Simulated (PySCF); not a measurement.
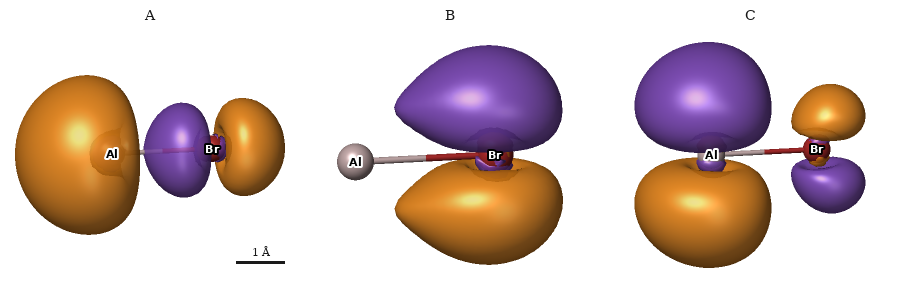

The picture shows: AlBr (charge +1, doublet). Three frontier α-spin orbitals, each drawn at the value that holds 80 % of its norm (orange and purple are the two phases), in no order; of a degenerate pair one member is drawn.

The calculation used PySCF, PBE0/pcseg-1, non-relativistic, at a bond length of 2.206 Å.

> Label each orbital by symmetry, say whether it is occupied, and order them by energy.

Orbital B: π, occupied in this spin, −14.97 eV; mainly on Br (90 %).
Orbital A: σ, occupied in this spin, −14.44 eV; mainly on Al (75 %).
Orbital C: π, empty in this spin, −8.31 eV; mainly on Al (90 %).
